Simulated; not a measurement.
# Electroresistance of Re/BeO/Ir, part 2 of 7

Aim: does the conductance of Re/BeO/Ir change when the barrier's polarity is reversed? The lower electrode is Re hcp(0001), the upper one Ir fcc(111); the barrier is BeO wurtzite(0001) (whole bilayers). In the first transport cell, after relaxation, the nearest pair of electrode and barrier is Re–O at 2.18 Å, along the normal, at the lower face and Ir–Be at 2.51 Å, along the normal, at the upper one. All share a net of side 2.77 Å, which strains the lower electrode by +0.0 %, the upper one by +1.2 % and the barrier by +2.2 %, against typed lattice constants near PBE's. The first steps treat the bulk electrodes alone.

PBE DFT, plane waves, PAW files (the session's first sound run).

So far: The starting structure; The strained electrode, 2 atoms, electrode Re hcp(0001).

**3. Layer spacing of the electrode, 3 atoms, electrode Ir fcc(111)**

System of this step: Ir. It takes space group R-3m (No. 166, trigonal). Conventional cell: a = 2.770 Å, b = 2.770 Å, c = 6.646 Å, α = 90.00°, β = 90.00°, γ = 120.00°. Nearest to Ir lie 12 Ir at 2.73 to 2.77 Å.

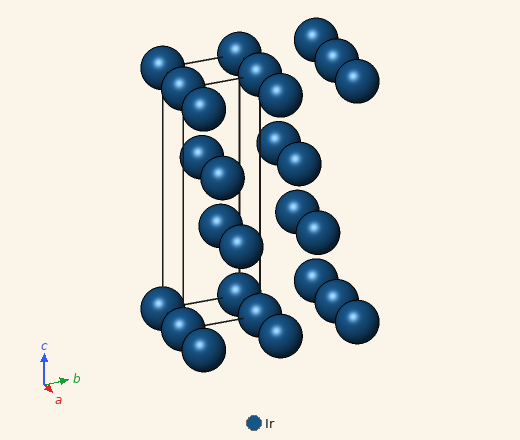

The cell of this step (iridium blue). 2×2×1 cells are drawn. Some periodic images of atoms are drawn too.

The electrode is held to the junction's net and relaxed along the normal; its spacing is used for the ideal lead layers.

Contents of input.yaml:

```yaml
crystal:
  lattice:
    - [2.77, 0.0, 0.0]
    - [-1.385, 2.3988903685, 0.0]
    - [0.0, 0.0, 6.6456016517]
  atoms:
    - { symbol: Ir, position: [0.0, 0.0, 0.0] }
    - { symbol: Ir, position: [0.3333333333, 0.6666666667, 0.3333333333] }
    - { symbol: Ir, position: [0.6666666667, 0.3333333333, 0.6666666667] }
kpoints:
  mp_grid: { grid: [18, 18, 5] }
scf:
  occupations: { method: fermi_dirac, width: 0.1 }
  max_iter: 150
hamiltonian:
  xc: pbe
relax:
  f_tol: 0.01
  max_steps: 40
  cell: { fix: [a, b, angles] }
```

Command:

```bash
dft run input.yaml --threads 4 --pin off --max-ram 12288MiB --backend cpu --events-out ev --progress --plain --runs-dir out
```

Numbers of over 12 decimals in the logs are rounded to 6 here.

Output:

```text
[...]
Crystal: 3 atoms, lattice volume = 44.160 Å³
Basis set: ecut = 420 eV, 863 PW (Γ), exchange–correlation on 40×40×90 points (8 copies of the dense FFT grid, shifted against one another)
Bands: 31, of which v1, the nominal top of the filled ones, is band 26 counted from 1 (25 counted from 0)
Symmetry: 36 space group operations
[...]
k-points: 165 of 1620
[...]
SCF iter   1: F=—  HF=-35805.941650 eV  |F-HF|=—  |Δ(HF+E_count)|=         —  Δρ=4.00e-3  dr2=9.70e-4  ethr=1.77e-3  ⟨swp⟩=4.9  Hψ=16995  notcnv=0
[...]
SCF iter   6: F=-35805.946803 eV  HF=-35805.946803 eV  |F-HF|=2.33e-10  |Δ(HF+E_count)|=   8.29e-9  Δρ=1.87e-6  dr2=1.16e-9  ethr=6.40e-11  ⟨swp⟩=2.1  Hψ=15325  notcnv=0
SCF 1 converged in 6 iterations: F = -35805.946803 eV  dr2 = 1.16e-9
[...]
relax step   1: F+E_penalty+E_count = -35805.94680318 eV  Δ(F+E_penalty+E_count) = +0.000e0 eV  max|allowed force component| = 1.086e-27 eV/Å  Δτ_max = 0.0000 Å  P = -4.627 GPa  Ω = 44.160 Å³  fix = [a, b, alpha, beta, gamma]  reactions: a -8.034, b -8.034 GPa  (6 SCF iters, dr2 threshold 1.00e-7 eV, accepted)
Crystal: 3 atoms, lattice volume = 44.547 Å³
[...]
SCF iter   6: F=-35805.944797 eV  HF=-35805.944797 eV  |F-HF|=7.28e-12  |Δ(HF+E_count)|=  8.00e-11  Δρ=1.50e-7  dr2=6.98e-12  ethr=1.00e-12  ⟨swp⟩=1.0  Hψ=13281  notcnv=0
SCF 2 converged in 6 iterations: F = -35805.944797 eV  dr2 = 6.98e-12
relax step   2: F+E_penalty+E_count = -35805.94479684 eV  Δ(F+E_penalty+E_count) = +2.006e-3 eV  max|allowed force component| = 1.894e-27 eV/Å  Δτ_max = 0.0000 Å  P = -7.509 GPa  Ω = 44.547 Å³  energy of the carried Pulay correction = -1.918e-4 eV  fix = [a, b, alpha, beta, gamma]  (6 SCF iters, dr2 threshold 3.00e-7 eV, rejected (line search))
Crystal: 3 atoms, lattice volume = 44.306 Å³
[...]
SCF iter   6: F=-35805.947700 eV  HF=-35805.947700 eV  |F-HF|=3.64e-11  |Δ(HF+E_count)|=  2.18e-11  Δρ=1.03e-7  dr2=2.94e-12  ethr=1.00e-12  ⟨swp⟩=5.0  Hψ=21231  notcnv=0
SCF 3 converged in 6 iterations: F = -35805.947700 eV  dr2 = 2.94e-12
relax step   3: F+E_penalty+E_count = -35805.94770036 eV  Δ(F+E_penalty+E_count) = -8.972e-4 eV  max|allowed force component| = 9.774e-29 eV/Å  Δτ_max = 0.0000 Å  P = -5.741 GPa  Ω = 44.306 Å³  energy of the carried Pulay correction = -7.251e-5 eV  fix = [a, b, alpha, beta, gamma]  reactions: a -8.585, b -8.585 GPa  (6 SCF iters, accepted)
[...]
relax step   4: F+E_penalty+E_count = -35805.94770262 eV  Δ(F+E_penalty+E_count) = -2.256e-6 eV  max|allowed force component| = 4.941e-28 eV/Å  Δτ_max = 0.0000 Å  P = -5.715 GPa  Ω = 44.302 Å³  energy of the carried Pulay correction = -7.082e-5 eV  fix = [a, b, alpha, beta, gamma]  reactions: a -8.572, b -8.572 GPa  (6 SCF iters, dr2 threshold 6.84e-9 eV, accepted)
[...]
SCF iter   7: F=-35805.947771 eV  HF=-35805.947771 eV  |F-HF|=7.28e-12  |Δ(HF+E_count)|=  2.18e-11  Δρ=1.32e-9  dr2=7.86e-16  ethr=1.00e-12  ⟨swp⟩=2.0  Hψ=13299  notcnv=0
SCF 5 converged in 7 iterations: F = -35805.947771 eV  dr2 = 7.86e-16
relax step   5: F+E_penalty+E_count = -35805.94777089 eV  Δ(F+E_penalty+E_count) = -6.827e-5 eV  max|allowed force component| = 5.756e-29 eV/Å  Δτ_max = 0.0000 Å  P = -5.718 GPa  Ω = 44.302 Å³  fix = [a, b, alpha, beta, gamma]  reactions: a -8.574, b -8.574 GPa  stress off target by 5.65e-3 GPa on what of the cell is left free  SCF on the basis re-selected at this cell (its energy is not comparable with the rows above)  (7 SCF iters)
[...]
SCF converged after 7 iterations
Free energy (F): -35805.947771 eV
[...]
Internal energy: -35805.850378 eV  (E = F + TS)
E sigma→0 (E₀):  -35805.899074 eV
Entropy (-TS):   -0.097393 eV (-32.464 meV/atom)
Fermi energy:    24.450833 eV
[...]
--- Stress (GPa, compression-positive) ---
       -8.574048      -0.000000      -0.000000
       -0.000000      -8.574048       0.000000
       -0.000000      -0.000000      -0.005651
  P = ⅓ Tr σ = -5.7179 GPa (-57.179 kbar)
--- Relaxed structure (4 steps of the walk, 3 accepted, 1 SCFs on fresh bases) ---
[...]
cell:  # Å, volume = 44.3023 Å³
    - [2.770000, 0, 0]
    - [-1.385000, 2.398890, 0]
    - [0, 0, 6.667084]
  atoms:
    - { symbol: Ir, position: [0, 0, 0] }
    - { symbol: Ir, position: [0.333333, 0.666667, 0.333333] }
    - { symbol: Ir, position: [0.666667, 0.333333, 0.666667] }
```

Elapsed: 13 s, on 4 threads of Arm Neoverse V1, shared host; peak memory 0.46 GiB.

Relaxation path:

| step | energy less that of the first step (eV) | largest force component (eV/Å) | pressure (GPa) | volume (Å³) |
| --- | --- | --- | --- | --- |
| 1 | 0.0000 | 0.0000 | -4.63 | 44.16 |
| 2 | 0.0020 | 0.0000 | -7.51 | 44.55 |
| 3 | -0.0009 | 0.0000 | -5.74 | 44.31 |
| 4 | -0.0009 | 0.0000 | -5.72 | 44.30 |
| 5* | -0.0010 | 0.0000 | -5.72 | 44.30 |

Relaxation steps marked * repeat the geometry before them on a plane-wave basis chosen anew for their cell, so energy and pressure can jump there. Relaxation step 2 was tried and not accepted.

Forces are held to the 36 operations that the run works with; a distortion that breaks them can't arise in this run.

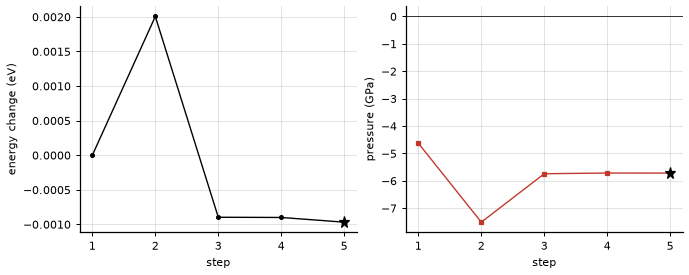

Energy and pressure along the relaxation. Stars mark steps on a basis chosen anew.

```
conventional cell, symmetrised  before  after  change
                         a (Å)   2.770  2.770  +0.0 %
                         b (Å)   2.770  2.770  +0.0 %
                         c (Å)   6.646  6.667  +0.3 %
              volume (Å³/atom)   14.72  14.77  +0.3 %
```

Final coordinates:

```xyz
3
Lattice="2.7700 0.0000 0.0000 -1.3850 2.3989 0.0000 0.0000 0.0000 6.6671" Properties=species:S:1:pos:R:3 pbc="T T T"
Ir    0.0000    0.0000    0.0000
Ir    0.0000    1.5993    2.2224
Ir    1.3850    0.7996    4.4447
```

This step gave:

```yaml
free_energy: -35805.9478 eV
fermi_energy: 24.45 eV
pressure: -5.718 GPa
```

**4. Relaxation, box 41 Å, polarity O face on the lower electrode**

System of this step: Re/BeO/Ir. The cell holds 16 atoms: 4 Re, 4 O, 4 Be and 4 Ir. Cell: a = 2.770 Å, b = 2.770 Å, c = 41.036 Å, α = 90.0°, β = 90.0°, γ = 120.0°. Vacuum lies along c.

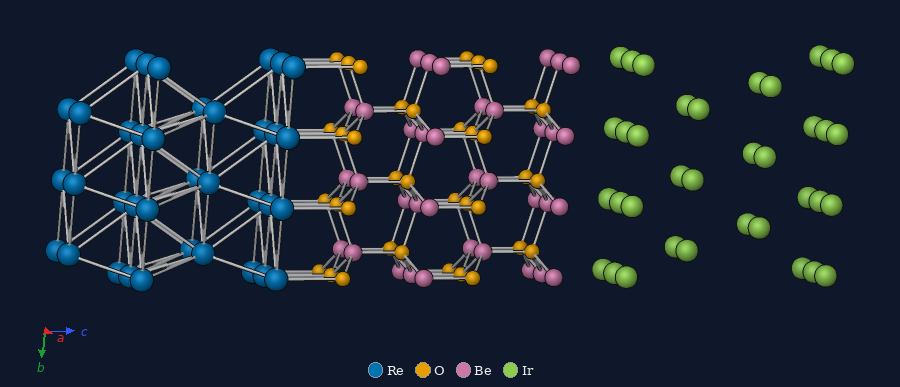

The cell of this step (rhenium blue, oxygen orange, beryllium pink, iridium green). Bonds to atoms that aren't drawn are left out. 2×3×1 cells are drawn. Some periodic images of atoms are drawn too.

The starting distances are typed guesses, too rough for a quantity that is exponential in distance. A short slab in vacuum serves: only the barrier and the layers next to it are taken over, and later cells can add or drop layers in the barrier's middle. The dipole correction removes the field that unlike faces would set up across the vacuum.

Contents of input.yaml:

```yaml
crystal:
  lattice:
    - [2.77, 0.0, 0.0]
    - [-1.385, 2.3988903685, 0.0]
    - [0.0, 0.0, 41.0361262274]
  atoms:
    - { symbol: Re, position: [0.33333333, 0.66666667, 0.1949501753] }
    - { symbol: Re, position: [0.0, 0.0, 0.2495362243] }
    - { symbol: Re, position: [0.33333333, 0.66666667, 0.3041222734] }
    - { symbol: Re, position: [0.0, 0.0, 0.3587083225] }
    - { symbol: O, position: [0.0, 0.0, 0.4128069961] }
    - { symbol: Be, position: [0.33333333, 0.66666667, 0.4257909799] }
    - { symbol: O, position: [0.33333333, 0.66666667, 0.4655874181] }
    - { symbol: Be, position: [0.0, 0.0, 0.4785714019] }
    - { symbol: O, position: [0.0, 0.0, 0.5183678401] }
    - { symbol: Be, position: [0.33333333, 0.66666667, 0.5313518239] }
    - { symbol: O, position: [0.33333333, 0.66666667, 0.5711482621] }
    - { symbol: Be, position: [0.0, 0.0, 0.5841322459] }
    - { symbol: Ir, position: [0.0, 0.0, 0.6431046739] }
    - { symbol: Ir, position: [0.33333333, 0.66666667, 0.6970863908] }
    - { symbol: Ir, position: [0.66666667, 0.33333333, 0.7510681078] }
    - { symbol: Ir, position: [0.0, 0.0, 0.8050498247] }
kpoints:
  mp_grid: { grid: [12, 12, 1] }
scf:
  occupations: { method: fermi_dirac, width: 0.1 }
  max_iter: 150
hamiltonian:
  xc: pbe
efield:
  axis: 3
  dipole_correction: true
relax:
  f_tol: 0.04
  max_steps: 90
output:
  forces: true
```

Output:

```text
[...]
Crystal: 16 atoms, lattice volume = 272.682 Å³
Basis set: ecut = 420 eV, 5345 PW (Γ), exchange–correlation on 40×40×576 points (8 copies of the dense FFT grid, shifted against one another)
Bands: 96, of which v1, the nominal top of the filled ones, is band 80 counted from 1 (79 counted from 0)
Symmetry: 6 space group operations
[...]
k-points: 19 of 144 (time reversal used)
[...]
SCF iter   1: F=—  HF=-93864.943314 eV  |F-HF|=—  |Δ(HF+E_count)|=         —  Δρ=5.35e-2  dr2=9.57e2  ethr=1.77e-3  p=-0.077 e·Å  D=-5.10e-2 V/Å  ΔV_dip=2.09 eV  dr2_dipole=1.27e3  V_vac-E_F(+/−)=6.24/4.14 eV  ⟨swp⟩=8.4  Hψ=8129  notcnv=0  defer=6
efield: sawtooth ramp at fractional position 0.9500 (placed from the atoms, in the widest stretch of the axis that holds none; the zero of the levels goes with the place), width 0.1000; the density the first Hamiltonian is built on has a dipole p = -0.077 e·Å; the dipole correction subtracts the counter field D = -5.10e-2 V/Å, which shifts the + side's vacuum level by +2.09 eV against the − side's; the planar-averaged density in the ramp window peaks in size at 1.1e-4 e/Å³
[...]
SCF iter   2: F=—  HF=-93862.180592 eV  |F-HF|=—  |Δ(HF+E_count)|=    2.76e0  Δρ=1.28e-2  dr2=1.40e0  ethr=1.77e-3  p=-0.011 e·Å  D=-6.98e-3 V/Å  ΔV_dip=0.29 eV  dr2_dipole=1.05e-5  V_vac-E_F(+/−)=5.29/5.00 eV  ⟨swp⟩=2.5  Hψ=2797  notcnv=0  defer=29
[...]
SCF iter   7: F=-93862.076705 eV  HF=-93862.076715 eV  |F-HF|=9.46e-6  |Δ(HF+E_count)|=   1.34e-5  Δρ=3.23e-5  dr2=9.31e-6  ethr=2.50e-8  p=-0.018 e·Å  D=-1.17e-2 V/Å  ΔV_dip=0.48 eV  dr2_dipole=3.54e-6  V_vac-E_F(+/−)=5.49/5.01 eV  ⟨swp⟩=3.5  Hψ=7203  notcnv=0
SCF 1 converged in 7 iterations: F = -93862.076705 eV  dr2 = 9.31e-6
[...]
relax step   1: F+E_penalty+E_count = -93862.07670530 eV  Δ(F+E_penalty+E_count) = +0.000e0 eV  max|allowed force component| = 1.451e0 eV/Å  Δτ_max = 0.0000 Å  (7 SCF iters, dr2 threshold 4.00e-5 eV, accepted)
[...]
SCF iter   1: F=—  HF=-93862.416790 eV  |F-HF|=—  |Δ(HF+E_count)|=         —  Δρ=1.42e-2  dr2=1.67e1  ethr=3.10e-3  p=-0.018 e·Å  D=-1.17e-2 V/Å  ΔV_dip=0.48 eV  dr2_dipole=1.67e1  V_vac-E_F(+/−)=5.53/5.05 eV  ⟨swp⟩=5.3  Hψ=4685  notcnv=0  defer=22
efield: sawtooth ramp at fractional position 0.9500 (handed on by an earlier solve), width 0.1000; the density the first Hamiltonian is built on has a dipole p = -0.018 e·Å; the dipole correction subtracts the counter field D = -1.17e-2 V/Å, which shifts the + side's vacuum level by +0.48 eV against the − side's; the planar-averaged density in the ramp window peaks in size at 5.3e-6 e/Å³
[...]
SCF iter   2: F=—  HF=-93862.463538 eV  |F-HF|=—  |Δ(HF+E_count)|=   4.67e-2  Δρ=1.25e-2  dr2=4.09e0  ethr=3.10e-3  p=-0.033 e·Å  D=-2.18e-2 V/Å  ΔV_dip=0.89 eV  dr2_dipole=1.76e0  V_vac-E_F(+/−)=5.38/4.48 eV  ⟨swp⟩=2.7  Hψ=3040  notcnv=0  defer=31
[...]
SCF iter   7: F=-93862.185680 eV  HF=-93862.185686 eV  |F-HF|=5.54e-6  |Δ(HF+E_count)|=   5.92e-6  Δρ=3.40e-5  dr2=8.31e-6  ethr=6.25e-8  p=-0.022 e·Å  D=-1.46e-2 V/Å  ΔV_dip=0.60 eV  dr2_dipole=7.90e-7  V_vac-E_F(+/−)=5.45/4.86 eV  ⟨swp⟩=3.0  Hψ=7009  notcnv=0
SCF 2 converged in 7 iterations: F = -93862.185680 eV  dr2 = 8.31e-6
relax step   2: F+E_penalty+E_count = -93862.18568021 eV  Δ(F+E_penalty+E_count) = -1.090e-1 eV  max|allowed force component| = 1.841e0 eV/Å  Δτ_max = 0.1945 Å  (7 SCF iters, dr2 threshold 1.00e-4 eV, accepted)
[...]
SCF iter   5: F=-93862.293518 eV  HF=-93862.293567 eV  |F-HF|=4.87e-5  |Δ(HF+E_count)|=   9.52e-5  Δρ=9.85e-5  dr2=6.97e-5  ethr=6.25e-8  p=-0.022 e·Å  D=-1.48e-2 V/Å  ΔV_dip=0.61 eV  dr2_dipole=2.92e-7  V_vac-E_F(+/−)=5.47/4.87 eV  ⟨swp⟩=3.9  Hψ=8271  notcnv=0
SCF 3 converged in 5 iterations: F = -93862.293518 eV  dr2 = 6.97e-5
relax step   3: F+E_penalty+E_count = -93862.29351847 eV  Δ(F+E_penalty+E_count) = -1.078e-1 eV  max|allowed force component| = 3.090e-1 eV/Å  Δτ_max = 0.1051 Å  (5 SCF iters, dr2 threshold 1.00e-4 eV, accepted)
[...]
relax step   4: F+E_penalty+E_count = -93862.30648169 eV  Δ(F+E_penalty+E_count) = -1.296e-2 eV  max|allowed force component| = 3.227e-1 eV/Å  Δτ_max = 0.0570 Å  (7 SCF iters, dr2 threshold 5.97e-6 eV, accepted)
[...]
relax step   5: F+E_penalty+E_count = -93862.31060444 eV  Δ(F+E_penalty+E_count) = -4.123e-3 eV  max|allowed force component| = 7.514e-2 eV/Å  Δτ_max = 0.0183 Å  (5 SCF iters, dr2 threshold 6.51e-6 eV, accepted)
SCF iter   1: F=—  HF=-93862.311047 eV  |F-HF|=—  |Δ(HF+E_count)|=         —  Δρ=6.59e-4  dr2=9.10e-3  ethr=1.86e-5  p=-0.021 e·Å  D=-1.42e-2 V/Å  ΔV_dip=0.58 eV  dr2_dipole=2.89e-4  V_vac-E_F(+/−)=5.47/4.89 eV  ⟨swp⟩=2.1  Hψ=3336  notcnv=0  defer=35
[...]
SCF iter   7: F=-93862.311136 eV  HF=-93862.311136 eV  |F-HF|=1.95e-8  |Δ(HF+E_count)|=   5.60e-8  Δρ=2.13e-6  dr2=1.89e-8  ethr=6.25e-11  p=-0.021 e·Å  D=-1.42e-2 V/Å  ΔV_dip=0.58 eV  dr2_dipole=1.69e-10  V_vac-E_F(+/−)=5.47/4.89 eV  ⟨swp⟩=4.9  Hψ=6491  notcnv=0
SCF 6 converged in 7 iterations: F = -93862.311136 eV  dr2 = 1.89e-8
relax step   6: F+E_penalty+E_count = -93862.31113553 eV  Δ(F+E_penalty+E_count) = -5.311e-4 eV  max|allowed force component| = 9.382e-3 eV/Å  Δτ_max = 0.0064 Å  (7 SCF iters, accepted)
SCF converged after 7 iterations
Free energy (F): -93862.311136 eV
[...]
Internal energy: -93862.048285 eV  (E = F + TS)
E sigma→0 (E₀):  -93862.179710 eV
Entropy (-TS):   -0.262850 eV (-16.428 meV/atom)
Fermi energy:    10.367665 eV
Dipole field:    D = -0.014205 V/Å  (p = -0.021406 e·Å, saw-weighted, corrected)
Work function:   Φ+ = 5.4717 eV   Φ− = 4.8887 eV
Levels:          The Fermi level and band energies are counted from a zero that moves with the ramp; work functions are not
[...]
--- Forces (eV/Å), atoms counted from 1 ---
  atom   1  Re    -0.00000000    -0.00000000    -0.00938322
  atom   2  Re     0.00000000     0.00000000    -0.00175964
  atom   3  Re     0.00000000    -0.00000000     0.00276175
  atom   4  Re     0.00000000     0.00000000     0.00377892
  atom   5  O     -0.00000000     0.00000000     0.00747337
  atom   6  Be     0.00000000     0.00000000    -0.00117027
  atom   7  O      0.00000000    -0.00000000     0.00219920
  atom   8  Be     0.00000000    -0.00000000    -0.00391212
  atom   9  O      0.00000000     0.00000000     0.00020903
  atom  10  Be     0.00000000     0.00000000     0.00187786
  atom  11  O     -0.00000000    -0.00000000     0.00116074
  atom  12  Be     0.00000000    -0.00000000    -0.00093070
  atom  13  Ir     0.00000000     0.00000000    -0.00143252
  atom  14  Ir     0.00000000     0.00000000    -0.00159701
  atom  15  Ir     0.00000000    -0.00000000    -0.00048230
  atom  16  Ir     0.00000000    -0.00000000     0.00118631
  max |Σ_I F_I| component: 2.06e-5 eV/Å
--- Relaxed structure (6 steps of the walk, 6 accepted, 0 SCFs on fresh bases) ---
  F+E_penalty+E_count = -93862.31113553 eV   max|allowed force component| = 9.382e-3 eV/Å
  atoms:
    - { symbol: Re, position: [0.333333, 0.666667, 0.198905] }
    - { symbol: Re, position: [4.028013453387815e-17, -3.353798727114999e-17, 0.250042] }
    - { symbol: Re, position: [0.333333, 0.666667, 0.306814] }
    - { symbol: Re, position: [3.9409249663277e-17, -3.3537987271149994e-17, 0.358755] }
    - { symbol: O, position: [3.750411150821749e-17, -3.3537987271149994e-17, 0.411851] }
    - { symbol: Be, position: [0.333333, 0.666667, 0.423281] }
    - { symbol: O, position: [0.333333, 0.666667, 0.464420] }
    - { symbol: Be, position: [3.583674178765683e-17, -3.3537987271149994e-17, 0.476737] }
    - { symbol: O, position: [3.793706123932807e-17, -3.3537987271149994e-17, 0.517639] }
    - { symbol: Be, position: [0.333333, 0.666667, 0.529935] }
    - { symbol: O, position: [0.333333, 0.666667, 0.570960] }
    - { symbol: Be, position: [3.7461363994906426e-17, -3.3537987271149994e-17, 0.583153] }
    - { symbol: Ir, position: [4.180255240906976e-17, -3.3537987271149994e-17, 0.644412] }
    - { symbol: Ir, position: [0.333333, 0.666667, 0.697997] }
    - { symbol: Ir, position: [0.666667, 0.333333, 0.751831] }
    - { symbol: Ir, position: [3.856181029222503e-17, -3.3537987271149994e-17, 0.804650] }
```

The job ended after 70 s (4 threads; peak memory 1.1 GiB).

This run has no spin polarisation, although Ir and Re can carry a moment.

(Continued in part 3 of 7.)

[Logs are printed without paths, hosts, clocks, repeated set-up lines and the standing remarks that a program may print on its own settings, such as how far it seeks lower states.]

[Hosts, paths, dates, database ids (printed as entryN), source tags and the programs' standing remarks are cut or masked in the printed files.]
